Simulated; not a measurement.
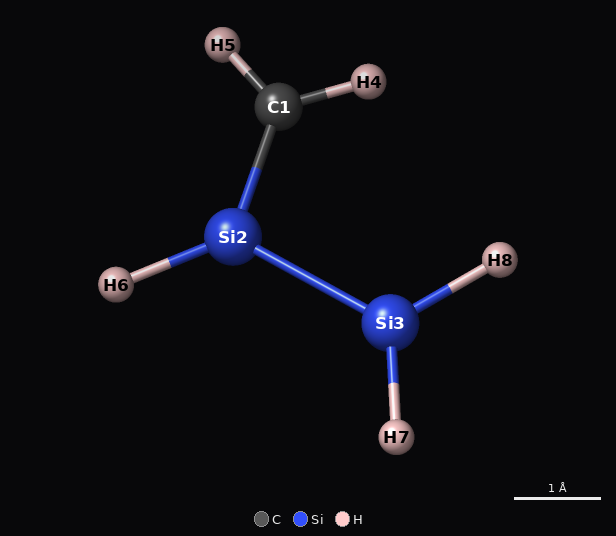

The view is orthographic, and the bar gives the scale. State: charge +1, singlet. The computed structure is the end point of a PBE0-D4/def2-TZVP optimisation. No frequency run is at hand to confirm it as a minimum.

Give an XYZ file in the frame of the picture: x to the right, y up, z towards the viewer, origin at the mean of the atomic positions.

```xyz
8
CH5Si2
C   -0.40   1.34  -0.73
Si  -0.93  -0.17  -0.07
Si   0.90  -1.18   0.74
H    0.64   1.63  -0.68
H   -1.05   2.06  -1.22
H   -2.29  -0.73  -0.04
H    0.97  -2.50   1.38
H    2.17  -0.44   0.62
```

Run time: the PBE0-D4/def2-TZVP run behind this (8 atoms in its input) took 18 s of wall time on 2 threads of Arm Neoverse V1. The host was shared, so the time is rough. The program was a development build.
